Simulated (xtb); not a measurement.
Run report: C4H8N2Ni, molecular dynamics (part 1 of 2)

- system: C4H8N2Ni (cis-NiH2(NCMe)2), SMILES [H][Ni]([H])(<-[N]#CC)<-[N]#CC
- method: GFN2-xTB (xtb 6.7.1)

The geometry was optimised with GFN2-xTB.

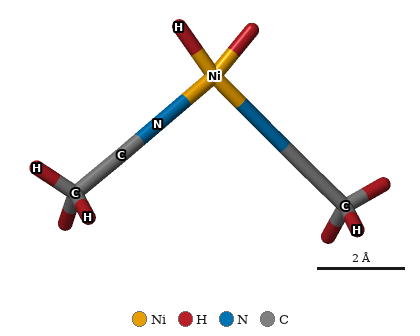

The starting structure (stick view, seen at a tilt). Sticks mark near contacts. Bond lengths as drawn: C–C 1.43 Å, C–H 1.09 Å, C–N 1.15 Å, H–Ni 1.42 Å and N–Ni 1.79 Å.

## Summary

- outcome: finished
- trajectory: 10 frames kept, 180 fs
- electrons treated: 44
- potential energy (first step): −23.284214 hartree
- dispersion energy (first step): −0.007919 hartree
- basis functions (first step): 42
- hardware: 1 thread of Intel Xeon @ 2.50GHz (Skylake/Cascade Lake), 189 GiB of memory available, shared host
- wall time: 16 s
- peak memory: 0.071 GiB

Settings chosen away from the usual ones: method = gfn2-xtb; task = md; geo = {"prev": "A"}; x = {"md_temperature": 500, "md_time": 0.2, "time_step": 0.25, "md_dump": 20, "hydrogen_mass": 1, "shake": 0, "nvt": "false"}. So short a trajectory is not equilibrated.

## The input (mol.xyz)
```
15
C4H8N2Ni
Ni     1.33175     1.33699     0.00687
H      2.73959     1.49098     0.00902
H      1.48451     2.74491     0.00816
N     -0.45344     1.45459     0.00341
C     -1.59990     1.52924    -0.00347
C     -3.02789     1.64480    -0.01124
H     -3.30958     2.69657    -0.06700
H     -3.43662     1.21136     0.90177
H     -3.43599     1.11703    -0.87349
N      1.45140    -0.44818     0.00607
C      1.53363    -1.59414     0.00505
C      1.65657    -3.02153     0.00368
H      2.70911    -3.29811    -0.06209
H      1.12145    -3.43713    -0.85042
H      1.23540    -3.42738     0.92368
```

## File .CHRG
```
0
```

## File .UHF
```
0
```

## File xcontrol
```
$md
   temp=500
   time=0.2
   step=0.25
   dump=20
   hmass=1
   shake=0
   nvt=false
$end
```

Launched with:
```bash
xtb --md --input xcontrol -- mol.xyz > xtb.out 2> xtb.err
```

## The program's output
```
* xtb version 6.7.1
   ID    Z sym.   atoms
    1   28 Ni     1
    2    1 H      2, 3, 7-9, 13-15
    3    7 N      4, 10
    4    6 C      5, 6, 11, 12

           -------------------------------------------------
          |                Calculation Setup                |
           -------------------------------------------------

          program call               : xtb --md --input xcontrol -- mol.xyz
          coordinate file            : mol.xyz
          omp threads                :                     1

           -------------------------------------------------
          |                 G F N 2 - x T B                 |
           -------------------------------------------------

      * Hamiltonian:
        H0-scaling (s, p, d)           1.850000    2.230000    2.230000
        zeta-weighting                 0.500000
      * Dispersion:
        s8                             2.700000
        a1                             0.520000
        a2                             5.000000
        s9                             5.000000
      * Repulsion:
        kExp                           1.500000    1.000000
        rExp                           1.000000
      * Coulomb:
        alpha                          2.000000
        third order                    shell-resolved
        anisotropic                    true
        a3                             3.000000
        a5                             4.000000
        cn-shift                       1.200000
        cn-exp                         4.000000
        max-rad                        5.000000

          ...................................................
          :                      SETUP                      :
          :.................................................:
          :  # basis functions                  42          :
          :  # atomic orbitals                  41          :
          :  # shells                           23          :
          :  # electrons                        44          :
          :  max. iterations                   250          :
          :  Hamiltonian                  GFN2-xTB          :
          :  restarted?                      false          :
          :  GBSA solvation                  false          :
          :  PC potential                    false          :
          :  electronic temp.          300.0000000     K    :
          :  accuracy                    1.0000000          :
          :  -> integral cutoff          0.2500000E+02      :
          :  -> integral neglect         0.1000000E-07      :
          :  -> SCF convergence          0.1000000E-05 Eh   :
          :  -> wf. convergence          0.1000000E-03 e    :
          :  Broyden damping             0.4000000          :
          :  net charge                          0          :
          :  unpaired electrons                  0          :
          ...................................................

 iter      E             dE          RMSdq      gap      omega  full diag
   1    -23.4806168 -0.234806E+02  0.121E+01    4.69       0.0  T
   2    -23.6296676 -0.149051E+00  0.662E+00    3.71       1.0  T
   3    -23.6183846  0.112829E-01  0.240E+00    2.15       1.0  T
   4    -23.6369552 -0.185705E-01  0.136E+00    1.80       1.0  T
   5    -23.6486719 -0.117167E-01  0.746E-01    2.57       1.0  T
   6    -23.6524381 -0.376622E-02  0.328E-01    2.31       1.0  T
   7    -23.6524644 -0.263080E-04  0.155E-01    2.36       1.0  T
   8    -23.6525907 -0.126261E-03  0.834E-02    2.34       1.0  T
   9    -23.6526271 -0.364535E-04  0.146E-02    2.30       1.8  T
  10    -23.6526277 -0.612739E-06  0.928E-03    2.30       2.8  T
  11    -23.6526286 -0.865067E-06  0.304E-03    2.30       8.5  T
  12    -23.6526286 -0.134844E-07  0.275E-03    2.30       9.4  T
  13    -23.6526287 -0.528809E-07  0.186E-04    2.30     138.6  T
  14    -23.6526287  0.823341E-10  0.138E-04    2.30     187.7  T

   *** convergence criteria satisfied after 14 iterations ***

         #    Occupation            Energy/Eh            Energy/eV
      -------------------------------------------------------------
         1        2.0000           -0.6674659             -18.1627
       ...           ...                  ...                  ...
        16        2.0000           -0.4641009             -12.6288
        17        2.0000           -0.4226295             -11.5003
        18        2.0000           -0.3624870              -9.8638
        19        2.0000           -0.3353809              -9.1262
        20        2.0000           -0.3307199              -8.9993
        21        2.0000           -0.3293912              -8.9632
        22        2.0000           -0.3198065              -8.7024 (HOMO)
        23                         -0.2352283              -6.4009 (LUMO)
        24                         -0.2188483              -5.9552
        25                         -0.2141987              -5.8286
        26                         -0.2135044              -5.8098
        27                         -0.1497304              -4.0744
       ...                                ...                  ...
        41                          1.8249944              49.6606
      -------------------------------------------------------------
                  HL-Gap            0.0845783 Eh            2.3015 eV
             Fermi-level           -0.2775174 Eh           -7.5516 eV

 SCC (total)                   0 d,  0 h,  0 min,  0.026 sec
 SCC setup                      ...        0 min,  0.000 sec (  0.639%)
 Dispersion                     ...        0 min,  0.000 sec (  0.568%)
 classical contributions        ...        0 min,  0.000 sec (  0.162%)
 integral evaluation            ...        0 min,  0.003 sec ( 10.662%)
 iterations                     ...        0 min,  0.014 sec ( 54.346%)
 molecular gradient             ...        0 min,  0.008 sec ( 32.353%)
 printout                       ...        0 min,  0.000 sec (  1.161%)

         :::::::::::::::::::::::::::::::::::::::::::::::::::::
         ::                     SUMMARY                     ::
         :::::::::::::::::::::::::::::::::::::::::::::::::::::
         :: total energy             -23.284214249286 Eh    ::
         :: gradient norm              0.000080335266 Eh/a0 ::
         :: HOMO-LUMO gap              2.301491745280 eV    ::
         ::.................................................::
         :: SCC energy               -23.652621286726 Eh    ::
         :: -> isotropic ES            0.041851134866 Eh    ::
         :: -> anisotropic ES         -0.001047160531 Eh    ::
         :: -> anisotropic XC          0.010219541824 Eh    ::
         :: -> dispersion             -0.007919357261 Eh    ::
         :: repulsion energy           0.368407037440 Eh    ::
         :: add. restraining           0.000000000000 Eh    ::
         :: total charge              -0.000000000000 e     ::
         :::::::::::::::::::::::::::::::::::::::::::::::::::::

           -------------------------------------------------
          |                Property Printout                |
           -------------------------------------------------

    * Orbital Energies and Occupations

         #    Occupation            Energy/Eh            Energy/eV
      -------------------------------------------------------------
         1        2.0000           -0.6674659             -18.1627
       ...           ...                  ...                  ...
        10        2.0000           -0.5388356             -14.6625
        11        2.0000           -0.4976283             -13.5412
        12        2.0000           -0.4884098             -13.2903
        13        2.0000           -0.4858320             -13.2202
        14        2.0000           -0.4851103             -13.2005
        15        2.0000           -0.4796359             -13.0516
        16        2.0000           -0.4641009             -12.6288
        17        2.0000           -0.4226295             -11.5003
        18        2.0000           -0.3624870              -9.8638
        19        2.0000           -0.3353809              -9.1262
        20        2.0000           -0.3307199              -8.9993
        21        2.0000           -0.3293912              -8.9632
        22        2.0000           -0.3198065              -8.7024 (HOMO)
        23                         -0.2352283              -6.4009 (LUMO)
        24                         -0.2188483              -5.9552
        25                         -0.2141987              -5.8286
        26                         -0.2135044              -5.8098
        27                         -0.1497304              -4.0744
        28                          0.0948734               2.5816
        29                          0.0959722               2.6115
        30                          0.1149658               3.1284
        31                          0.1446695               3.9367
        32                          0.1551630               4.2222
        33                          0.1953904               5.3168
       ...                                ...                  ...
        41                          1.8249944              49.6606
      -------------------------------------------------------------
                  HL-Gap            0.0845783 Eh            2.3015 eV
             Fermi-level           -0.2775174 Eh           -7.5516 eV

     #   Z          covCN         q      C6AA      α(0)
     1  28 Ni       3.466    -0.735   199.274    29.127
     2   1 H        0.918     0.075     2.032     2.229
     3   1 H        0.918     0.075     2.029     2.228
     4   7 N        1.724     0.058    20.824     6.751
     5   6 C        1.892     0.086    28.967     8.692
     6   6 C        3.753    -0.096    22.399     6.749
     7   1 H        0.924     0.084     1.937     2.177
     8   1 H        0.925     0.081     1.972     2.196
     9   1 H        0.925     0.080     1.977     2.199
    10   7 N        1.724     0.058    20.828     6.751
    11   6 C        1.892     0.086    28.966     8.692
    12   6 C        3.753    -0.096    22.399     6.749
    13   1 H        0.924     0.084     1.937     2.176
    14   1 H        0.924     0.080     1.978     2.200
    15   1 H        0.925     0.081     1.971     2.195

 Mol. C6AA /au·bohr⁶  :       2954.736057
 Mol. C8AA /au·bohr⁸  :     100746.634779
 Mol. α(0) /au        :         91.111554

Wiberg/Mayer (AO) data.
largest (>0.10) Wiberg bond orders for each atom
```
